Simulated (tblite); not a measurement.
## Geometry relaxation, with input and output: C$_{6}$H$_{9}$ClO

System: C$_{6}$H$_{9}$ClO.
Method: GFN2-xTB geometry optimisation, gas phase (tblite 0.8.0).

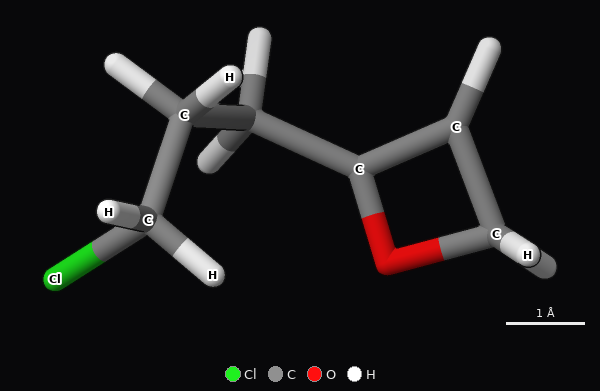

The structure as given in the input (stick view, seen at a tilt). Bond lengths as drawn: C–C 1.36 to 1.57 Å, C–Cl 1.80 Å, C–H 1.09 to 1.11 Å and C–O 1.28 to 1.45 Å.

## Input file
```
{"job": {"xc": "GFN2-xTB", "basis": "xTB", "kind": "relax"}, "charge": 0, "multiplicity": 1}
Cl     3.156800    -1.220200     0.065800
C      1.867300    -0.550000    -0.993000
C      1.377300     0.791900    -0.478000
C      0.613100     0.743700     0.836600
C     -0.776300     0.021000     0.705200
C     -2.046900     0.495600     0.640300
C     -2.508100    -0.914000     0.521800
O     -1.089600    -1.216500     0.591200
H      2.315700    -0.441200    -1.977900
H      1.067700    -1.296600    -1.050700
H      2.215900     1.478200    -0.376300
H      0.710700     1.225500    -1.247200
H      1.192800     0.229700     1.629200
H      0.443700     1.758300     1.197700
H     -2.527500     1.469100     0.681100
H     -3.063200    -1.339900     1.382200
H     -2.956200    -1.222700    -0.420000
```

The first line tells a small driver script what to run in tblite; the rest is the geometry in Å.

Run as:
```bash
OMP_NUM_THREADS=1 python <driver script> task.json out
```

## The program's output
```
step      E/eV     max force
  0    -706.98503    5.895
  1    -707.34391    1.350
  2    -707.38303    0.572
  3    -707.40004    0.619
  4    -707.41137    0.447
  5    -707.42685    0.280
  6    -707.43242    0.201
  7    -707.43807    0.167
  8    -707.44126    0.141
  9    -707.44356    0.154
 10    -707.44538    0.149
 11    -707.44741    0.129
 12    -707.44964    0.114
 13    -707.45194    0.134
 14    -707.45407    0.125
 15    -707.45616    0.115
 16    -707.45828    0.111
 17    -707.46007    0.088
 18    -707.46107    0.059
 19    -707.46154    0.044
 20    -707.46185    0.043
 21    -707.46220    0.049
 22    -707.46260    0.053
 23    -707.46297    0.047
 24    -707.46327    0.039
 25    -707.46327    0.039
 26    -707.46340    0.033
 27    -707.46371    0.039
 28    -707.46383    0.037
 29    -707.46405    0.058
 30    -707.46440    0.056
 31    -707.46462    0.039
 32    -707.46496    0.046
 33    -707.46531    0.054
 34    -707.46576    0.068
 35    -707.46625    0.069
 36    -707.46680    0.069
 37    -707.46734    0.059
 38    -707.46780    0.047
 39    -707.46815    0.051
 40    -707.46842    0.048
 41    -707.46867    0.042
 42    -707.46897    0.052
 43    -707.46931    0.062
 44    -707.46964    0.049
 45    -707.46990    0.050
 46    -707.47012    0.048
 47    -707.47035    0.056
 48    -707.47061    0.054
 49    -707.47085    0.033
 50    -707.47103    0.031
 51    -707.47118    0.031
 52    -707.47130    0.032
 53    -707.47138    0.017
 54    -707.47142    0.015
 55    -707.47146    0.017
 56    -707.47148    0.014
 57    -707.47151    0.011
 58    -707.47153    0.011
 59    -707.47156    0.013
 60    -707.47159    0.019
 61    -707.47165    0.020
 62    -707.47171    0.021
 63    -707.47177    0.022
 64    -707.47183    0.021
 65    -707.47190    0.019
 66    -707.47196    0.021
 67    -707.47201    0.019
 68    -707.47207    0.021
 69    -707.47214    0.023
 70    -707.47222    0.025
 71    -707.47230    0.029
 72    -707.47238    0.023
 73    -707.47246    0.026
 74    -707.47259    0.032
 75    -707.47277    0.035
 76    -707.47301    0.041
 77    -707.47324    0.036
 78    -707.47347    0.035
 79    -707.47372    0.037
 80    -707.47388    0.036
 81    -707.47394    0.026
 82    -707.47405    0.022
 83    -707.47414    0.030
 84    -707.47423    0.025
 85    -707.47430    0.017
 86    -707.47434    0.017
 87    -707.47438    0.015
 88    -707.47442    0.016
 89    -707.47446    0.016
 90    -707.47448    0.013
 91    -707.47450    0.014
 92    -707.47452    0.014
 93    -707.47455    0.015
 94    -707.47458    0.012
 95    -707.47460    0.011
 96    -707.47462    0.011
 97    -707.47464    0.013
 98    -707.47467    0.014
 99    -707.47469    0.010
100    -707.47471    0.011
101    -707.47472    0.011
102    -707.47474    0.015
103    -707.47477    0.014
104    -707.47479    0.009
105    -707.47480    0.009
106    -707.47481    0.008
107    -707.47482    0.007
108    -707.47483    0.007
109    -707.47483    0.006
110    -707.47484    0.007
111    -707.47485    0.008
112    -707.47486    0.006
113    -707.47486    0.006
114    -707.47487    0.005
115    -707.47487    0.004
116    -707.47487    0.004
117    -707.47488    0.005
118    -707.47488    0.004
119    -707.47488    0.004
120    -707.47488    0.004
121    -707.47488    0.005
122    -707.47489    0.005
123    -707.47489    0.005
124    -707.47490    0.005
125    -707.47490    0.007
126    -707.47491    0.008
127    -707.47492    0.009
128    -707.47493    0.008
129    -707.47494    0.008
130    -707.47495    0.006
131    -707.47495    0.003
```

## Trajectory as extended XYZ (Å, eV, eV/Å), 12 frames, from step=0 to step=131
```
17
Properties=species:S:1:pos:R:3:forces:R:3 step=0 energy=-706.98503
Cl    3.1568   -1.2202    0.0658   -0.2170   0.0770  -0.0880
C     1.8673   -0.5500   -0.9930   -0.0170  -0.1610   0.0970
C     1.3773    0.7919   -0.4780   -0.3570   0.2020  -0.4530
C     0.6131    0.7437    0.8366   -1.2750  -1.4840   0.5880
C    -0.7763    0.0210    0.7052    0.7330   5.8400   0.3290
C    -2.0469    0.4956    0.6403    0.4100   1.7490   0.1940
C    -2.5081   -0.9140    0.5218    0.2080  -0.1460   0.4840
O    -1.0896   -1.2165    0.5912   -0.1940  -5.5520  -0.4090
H     2.3157   -0.4412   -1.9779    0.0620   0.0300  -0.0640
H     1.0677   -1.2966   -1.0507    0.1090   0.1370   0.1910
H     2.2159    1.4782   -0.3763    0.1620  -0.0310   0.0720
H     0.7107    1.2255   -1.2472    0.1780  -0.1940   0.1900
H     1.1928    0.2297    1.6292   -0.1550   0.0390  -0.5100
H     0.4437    1.7583    1.1977   -0.2690  -0.0640  -0.1380
H    -2.5275    1.4691    0.6811    0.1480  -0.5730  -0.0200
H    -3.0632   -1.3399    1.3822    0.3790   0.1890  -0.4710
H    -2.9562   -1.2227   -0.4200    0.0960  -0.0580   0.0090
17
Properties=species:S:1:pos:R:3:forces:R:3 step=11 energy=-707.44741
Cl    3.1292   -1.2014    0.0822   -0.0450   0.0230   0.0030
C     1.8519   -0.5546   -0.9872   -0.0400   0.0520   0.0190
C     1.3521    0.7929   -0.4897   -0.0170   0.0100   0.0430
C     0.5761    0.7171    0.8350   -0.0070   0.0010  -0.0250
C    -0.7676    0.1099    0.6951    0.0020   0.0520   0.0030
C    -2.0347    0.5352    0.6460   -0.0770   0.0320   0.0000
C    -2.4542   -0.9014    0.5286    0.0390  -0.0090  -0.0210
O    -1.0512   -1.2447    0.5823    0.0400  -0.0690  -0.0190
H     2.3029   -0.4466   -1.9747   -0.0230  -0.0660   0.0140
H     1.0532   -1.2962   -1.0120    0.0100   0.0230   0.0350
H     2.2052    1.4595   -0.3433   -0.0200  -0.0090  -0.0740
H     0.7024    1.2183   -1.2610    0.0590   0.0000   0.0380
H     1.1637    0.1546    1.5652   -0.0250   0.0280  -0.0480
H     0.4118    1.7341    1.1998    0.1090  -0.0400   0.0570
H    -2.5542    1.4665    0.6847   -0.0160   0.0020   0.0020
H    -2.9969   -1.3221    1.3771    0.0310  -0.0060  -0.0990
H    -2.8966   -1.2090   -0.4199   -0.0210  -0.0230   0.0740
17
Properties=species:S:1:pos:R:3:forces:R:3 step=23 energy=-707.46297
Cl    3.0998   -1.1818    0.1128   -0.0140   0.0020  -0.0170
C     1.8222   -0.5538   -0.9691    0.0030  -0.0190   0.0170
C     1.3480    0.8104   -0.4961    0.0120  -0.0240  -0.0170
C     0.5858    0.7288    0.8358    0.0180   0.0110  -0.0240
C    -0.7684    0.1447    0.6847    0.0170   0.0000   0.0060
C    -2.0466    0.5411    0.6394    0.0180  -0.0080   0.0050
C    -2.4302   -0.9044    0.5089    0.0140  -0.0160  -0.0110
O    -1.0214   -1.2168    0.5485    0.0220   0.0240   0.0020
H     2.2650   -0.4981   -1.9645   -0.0400  -0.0090   0.0220
H     1.0124   -1.2829   -0.9510    0.0010   0.0050   0.0010
H     2.2129    1.4660   -0.3753   -0.0320   0.0060   0.0030
H     0.6980    1.2353   -1.2654    0.0100   0.0040   0.0160
H     1.1625    0.1092    1.5268   -0.0100   0.0360   0.0080
H     0.4815    1.7312    1.2540   -0.0180  -0.0160   0.0080
H    -2.5939    1.4560    0.6895    0.0130   0.0030   0.0100
H    -2.9514   -1.3474    1.3565   -0.0060  -0.0080   0.0060
H    -2.8831   -1.2256   -0.4275   -0.0080   0.0090  -0.0370
17
Properties=species:S:1:pos:R:3:forces:R:3 step=35 energy=-707.46625
Cl    3.0943   -1.1897    0.1004    0.0400  -0.0080   0.0300
C     1.8047   -0.5618   -0.9605   -0.0140  -0.0030   0.0000
C     1.3438    0.8093   -0.4919    0.0190  -0.0090  -0.0210
C     0.5860    0.7413    0.8434    0.0570   0.0080  -0.0380
C    -0.7575    0.1398    0.6917   -0.0310   0.0440   0.0070
C    -2.0342    0.5378    0.6473   -0.0070  -0.0400   0.0150
C    -2.4174   -0.9065    0.4934    0.0160  -0.0160  -0.0140
O    -1.0076   -1.2185    0.5340    0.0070   0.0070   0.0110
H     2.2259   -0.5187   -1.9652   -0.0080   0.0140   0.0050
H     0.9947   -1.2893   -0.9249   -0.0380   0.0160   0.0160
H     2.2091    1.4654   -0.3778   -0.0010  -0.0240  -0.0090
H     0.6960    1.2313   -1.2648   -0.0150   0.0100   0.0400
H     1.1696    0.1434    1.5468    0.0110   0.0180  -0.0010
H     0.4609    1.7480    1.2472    0.0130  -0.0270  -0.0180
H    -2.5722    1.4570    0.7105   -0.0290  -0.0070   0.0080
H    -2.9411   -1.3657    1.3318   -0.0030   0.0080  -0.0260
H    -2.8619   -1.2112   -0.4532   -0.0160   0.0070  -0.0060
17
Properties=species:S:1:pos:R:3:forces:R:3 step=47 energy=-707.47035
Cl    3.0922   -1.1971    0.0880    0.0020  -0.0020   0.0100
C     1.7744   -0.5771   -0.9462    0.0150  -0.0180   0.0010
C     1.3442    0.8064   -0.4899   -0.0110  -0.0040   0.0060
C     0.5967    0.7643    0.8506   -0.0530  -0.0160   0.0070
C    -0.7459    0.1498    0.7074   -0.0050  -0.0090  -0.0100
C    -2.0284    0.5298    0.6682   -0.0230   0.0240   0.0180
C    -2.3950   -0.9115    0.4658    0.0190   0.0040  -0.0020
O    -0.9822   -1.2087    0.5122    0.0170   0.0090   0.0010
H     2.1652   -0.5571   -1.9631    0.0030   0.0050  -0.0140
H     0.9564   -1.2927   -0.8709   -0.0110   0.0060   0.0120
H     2.2212    1.4483   -0.3940    0.0120  -0.0010   0.0030
H     0.6896    1.2348   -1.2524   -0.0020  -0.0010  -0.0200
H     1.1878    0.1931    1.5702   -0.0100  -0.0040  -0.0240
H     0.4626    1.7796    1.2270    0.0030  -0.0070   0.0070
H    -2.5867    1.4348    0.7543   -0.0020   0.0220   0.0100
H    -2.9310   -1.4024    1.2782    0.0280  -0.0020  -0.0140
H    -2.8279   -1.1823   -0.4973    0.0180  -0.0050   0.0090
17
Properties=species:S:1:pos:R:3:forces:R:3 step=59 energy=-707.47156
Cl    3.0899   -1.1985    0.0902   -0.0040  -0.0010   0.0060
C     1.7661   -0.5835   -0.9394    0.0030   0.0050  -0.0030
C     1.3429    0.8061   -0.4916    0.0010  -0.0050  -0.0030
C     0.5939    0.7731    0.8490    0.0070   0.0030  -0.0090
C    -0.7484    0.1623    0.7069    0.0010  -0.0010   0.0050
C    -2.0344    0.5319    0.6790    0.0040  -0.0030   0.0050
C    -2.3855   -0.9116    0.4585   -0.0030   0.0030  -0.0030
O    -0.9707   -1.1955    0.4999   -0.0060  -0.0020  -0.0110
H     2.1489   -0.5717   -1.9598    0.0020  -0.0040  -0.0020
H     0.9449   -1.2945   -0.8511    0.0090   0.0070   0.0040
H     2.2248    1.4423   -0.3965   -0.0100  -0.0050  -0.0040
H     0.6930    1.2332   -1.2596    0.0070  -0.0010   0.0050
H     1.1826    0.1943    1.5643   -0.0050   0.0090   0.0010
H     0.4693    1.7886    1.2273   -0.0020  -0.0040   0.0030
H    -2.5983    1.4326    0.7778   -0.0010  -0.0030   0.0040
H    -2.9142   -1.4223    1.2623    0.0060   0.0030   0.0020
H    -2.8117   -1.1748   -0.5093   -0.0080   0.0000   0.0000
17
Properties=species:S:1:pos:R:3:forces:R:3 step=71 energy=-707.47230
Cl    3.0854   -1.1963    0.1124    0.0120  -0.0050   0.0120
C     1.7719   -0.5871   -0.9322   -0.0010   0.0020  -0.0060
C     1.3467    0.8058   -0.4971   -0.0010  -0.0040  -0.0050
C     0.5919    0.7765    0.8399    0.0010   0.0090  -0.0070
C    -0.7497    0.1654    0.6932    0.0010   0.0040   0.0080
C    -2.0372    0.5312    0.6952   -0.0070  -0.0120   0.0060
C    -2.3869   -0.9093    0.4514   -0.0120   0.0040   0.0020
O    -0.9704   -1.1874    0.4536   -0.0150   0.0030   0.0090
H     2.1614   -0.5872   -1.9499    0.0040   0.0100  -0.0040
H     0.9479   -1.2944   -0.8427    0.0050  -0.0030  -0.0020
H     2.2263    1.4452   -0.4030   -0.0040  -0.0100   0.0000
H     0.6988    1.2264   -1.2700    0.0030   0.0020  -0.0020
H     1.1789    0.2008    1.5595   -0.0120   0.0020  -0.0030
H     0.4625    1.7909    1.2186    0.0070   0.0130  -0.0060
H    -2.6051    1.4263    0.8241    0.0200  -0.0200   0.0070
H    -2.8891   -1.4355    1.2625   -0.0060  -0.0020  -0.0080
H    -2.8403   -1.1593   -0.5075    0.0060   0.0070   0.0000
17
Properties=species:S:1:pos:R:3:forces:R:3 step=83 energy=-707.47414
Cl    3.0830   -1.1867    0.1692    0.0030  -0.0060  -0.0040
C     1.7922   -0.6016   -0.9187    0.0140  -0.0090   0.0030
C     1.3537    0.7963   -0.5159    0.0020  -0.0030   0.0040
C     0.5797    0.7921    0.8092   -0.0060   0.0010   0.0080
C    -0.7590    0.1715    0.6740   -0.0180   0.0000   0.0000
C    -2.0482    0.5216    0.7608    0.0190  -0.0060   0.0020
C    -2.3986   -0.9034    0.4409   -0.0030   0.0020   0.0010
O    -0.9810   -1.1672    0.3619   -0.0170   0.0240   0.0080
H     2.2074   -0.6131   -1.9261    0.0060  -0.0040  -0.0040
H     0.9708   -1.3126   -0.8380   -0.0040   0.0060  -0.0070
H     2.2324    1.4355   -0.4148   -0.0010   0.0140  -0.0070
H     0.7227    1.2054   -1.3086   -0.0090  -0.0110   0.0030
H     1.1633    0.2387    1.5491   -0.0030  -0.0020   0.0020
H     0.4415    1.8145    1.1634   -0.0010   0.0050   0.0010
H    -2.6129    1.4014    0.9771    0.0040  -0.0150  -0.0050
H    -2.8625   -1.4855    1.2367    0.0060   0.0000  -0.0100
H    -2.8918   -1.0946   -0.5121    0.0070   0.0060   0.0060
17
Properties=species:S:1:pos:R:3:forces:R:3 step=95 energy=-707.47460
Cl    3.0841   -1.1906    0.1868   -0.0040   0.0080   0.0060
C     1.8027   -0.6077   -0.9130    0.0030   0.0020   0.0040
C     1.3543    0.7908   -0.5214    0.0000  -0.0020   0.0010
C     0.5765    0.7980    0.8018    0.0010  -0.0030   0.0020
C    -0.7620    0.1760    0.6705   -0.0040   0.0020   0.0010
C    -2.0504    0.5188    0.7861   -0.0070  -0.0020  -0.0010
C    -2.4014   -0.8986    0.4364   -0.0010  -0.0030  -0.0030
O    -0.9845   -1.1555    0.3310   -0.0040   0.0010   0.0010
H     2.2291   -0.6207   -1.9161   -0.0080  -0.0040   0.0020
H     0.9801   -1.3184   -0.8395    0.0070   0.0010  -0.0070
H     2.2266    1.4400   -0.4262   -0.0020  -0.0010  -0.0100
H     0.7204    1.1838   -1.3202   -0.0010   0.0000   0.0060
H     1.1577    0.2522    1.5493    0.0070  -0.0040   0.0000
H     0.4364    1.8235    1.1466    0.0020  -0.0010  -0.0010
H    -2.6173    1.3898    1.0284    0.0060   0.0040   0.0030
H    -2.8524   -1.5037    1.2220    0.0020   0.0010  -0.0010
H    -2.9068   -1.0656   -0.5144    0.0030  -0.0010  -0.0030
17
Properties=species:S:1:pos:R:3:forces:R:3 step=107 energy=-707.47482
Cl    3.0814   -1.1820    0.2029    0.0060  -0.0020   0.0040
C     1.8071   -0.6102   -0.9100   -0.0050   0.0050  -0.0010
C     1.3496    0.7872   -0.5257   -0.0020   0.0040   0.0030
C     0.5772    0.7979    0.8008   -0.0030  -0.0030  -0.0010
C    -0.7625    0.1777    0.6717    0.0030  -0.0020   0.0010
C    -2.0506    0.5189    0.7959    0.0000   0.0000   0.0000
C    -2.4024   -0.8949    0.4318   -0.0030   0.0020   0.0020
O    -0.9861   -1.1499    0.3178    0.0020   0.0000   0.0000
H     2.2414   -0.6238   -1.9096   -0.0010  -0.0010  -0.0010
H     0.9877   -1.3248   -0.8429   -0.0010  -0.0010   0.0040
H     2.2182    1.4426   -0.4401   -0.0020   0.0030  -0.0010
H     0.7084    1.1707   -1.3231    0.0030  -0.0010  -0.0020
H     1.1599    0.2522    1.5475    0.0010   0.0010  -0.0050
H     0.4397    1.8242    1.1445    0.0010  -0.0060  -0.0010
H    -2.6150    1.3877    1.0524    0.0020  -0.0030  -0.0020
H    -2.8494   -1.5086    1.2128   -0.0030  -0.0010   0.0030
H    -2.9115   -1.0528   -0.5186    0.0010   0.0040  -0.0030
17
Properties=species:S:1:pos:R:3:forces:R:3 step=119 energy=-707.47488
Cl    3.0828   -1.1774    0.2072    0.0020   0.0020  -0.0030
C     1.8079   -0.6102   -0.9082    0.0010  -0.0010   0.0010
C     1.3480    0.7874   -0.5276    0.0010  -0.0010  -0.0010
C     0.5777    0.7969    0.8000    0.0000  -0.0010  -0.0010
C    -0.7618    0.1763    0.6727   -0.0020  -0.0010   0.0020
C    -2.0494    0.5182    0.7995   -0.0010   0.0000  -0.0010
C    -2.4031   -0.8937    0.4304    0.0000   0.0000   0.0000
O    -0.9869   -1.1502    0.3156   -0.0020   0.0010  -0.0020
H     2.2422   -0.6267   -1.9077   -0.0010   0.0000   0.0010
H     0.9892   -1.3254   -0.8382    0.0010  -0.0010   0.0000
H     2.2144    1.4459   -0.4449    0.0010   0.0000   0.0010
H     0.7051    1.1667   -1.3255   -0.0010   0.0010   0.0000
H     1.1631    0.2510    1.5443   -0.0020   0.0010   0.0020
H     0.4400    1.8226    1.1452    0.0010  -0.0010   0.0010
H    -2.6128    1.3868    1.0583    0.0000   0.0010   0.0000
H    -2.8520   -1.5103    1.2083    0.0010   0.0010   0.0000
H    -2.9116   -1.0458   -0.5213    0.0010   0.0000   0.0010
17
Properties=species:S:1:pos:R:3:forces:R:3 step=131 energy=-707.47495
Cl    3.1013   -1.1635    0.2017   -0.0010   0.0010   0.0000
C     1.8126   -0.6114   -0.9055    0.0010   0.0000   0.0000
C     1.3459    0.7849   -0.5280    0.0020  -0.0010  -0.0020
C     0.5772    0.7939    0.8005    0.0020   0.0000  -0.0020
C    -0.7633    0.1758    0.6728    0.0000   0.0000  -0.0010
C    -2.0501    0.5196    0.8020   -0.0030  -0.0010  -0.0010
C    -2.4067   -0.8903    0.4277    0.0000   0.0010   0.0000
O    -0.9910   -1.1487    0.3104   -0.0020  -0.0020   0.0000
H     2.2387   -0.6301   -1.9084   -0.0010   0.0010   0.0000
H     0.9996   -1.3320   -0.8254    0.0010   0.0010   0.0010
H     2.2091    1.4482   -0.4487    0.0010  -0.0010   0.0020
H     0.7002    1.1591   -1.3261   -0.0020  -0.0010   0.0010
H     1.1621    0.2460    1.5437    0.0020   0.0010   0.0010
H     0.4415    1.8192    1.1474    0.0000   0.0000   0.0010
H    -2.6115    1.3885    1.0645   -0.0010  -0.0010   0.0010
H    -2.8559   -1.5092    1.2036    0.0010   0.0010  -0.0010
H    -2.9165   -1.0378   -0.5241    0.0020   0.0010   0.0010
```

## Results in brief

- outcome: converged
- total energy: −707.4749 eV
- hardware: 1 CPU thread, shared host
- wall time: 0.76 s
- peak memory: 0.19 GiB

Hardware used: one thread of Intel Xeon 6975P-C. The machine was shared with other jobs.
